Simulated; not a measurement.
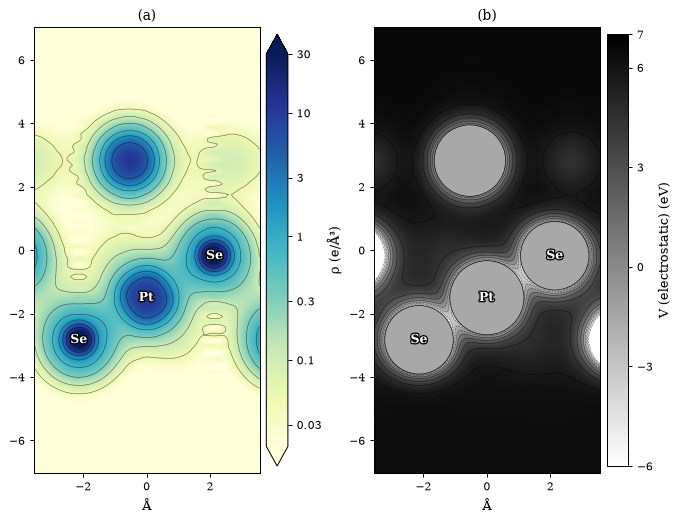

The picture shows: PtAuSe$_{2}$ (slab). (a) valence pseudo-density; (b) electrostatic potential (local pseudopotential plus Hartree) felt by an electron on the (110) plane of the calculation cell, a cut from vacuum to vacuum. Grey discs cover the atomic cores in the potential map.

A point of a scan over the structure, not its minimum; PAW files of the earlier set (soft_1); the program warned that a starting moment wasn't kept; spin-polarised, but the moments vanished.

Theory: DFT PBE+D3(BJ), scalar-relativistic, plane waves, PAW.

Core electrons are frozen (PAW), and the valence fields are smoothed inside the atomic spheres.

```yaml
crystal:
  lattice:
    - [3.70629, 0.00000, 0.00000]
    - [-1.85314, 3.20974, 0.00000]
    - [0.00000, 0.00000, 19.64993]
  atoms:
    - { symbol: Pt, position: [0.00000, 0.00000, 0.27099] }
    - { symbol: Se, position: [0.33333, 0.66667, 0.33842] }
    - { symbol: Se, position: [0.66667, 0.33333, 0.20356] }
    - { symbol: Au, position: [0.83333, 0.00000, 0.49109] }
```

Q: What do the fields say about this system?

A: The section cuts through Pt and Se sites.
Atoms just off the plane (Au, 0.3 Å away) can leave unmarked features too.
Pt–Se (2.52 Å): ρ is about 0.57 e/Å³ halfway.
The density dies away to nearly zero in the vacuum.
Outside the cores the potential energy rises away from the atoms and is highest in the vacuum; its zero is arbitrary.

Q: Does the calculation give a band gap?

A: It is gapless in this calculation (a metal or semimetal).

Time and hardware: the PBE+D3(BJ) single point behind this (4 atoms in its input) took 1.9 min of wall time on one thread of Arm Neoverse V2, with a peak memory of 0.81 GiB. Command: `dft run input.yaml --threads 1 --pin off --max-ram 3072MiB --backend cpu --events-out ev --progress --plain --runs-dir out`. The host was shared with other jobs. The program was a development build.
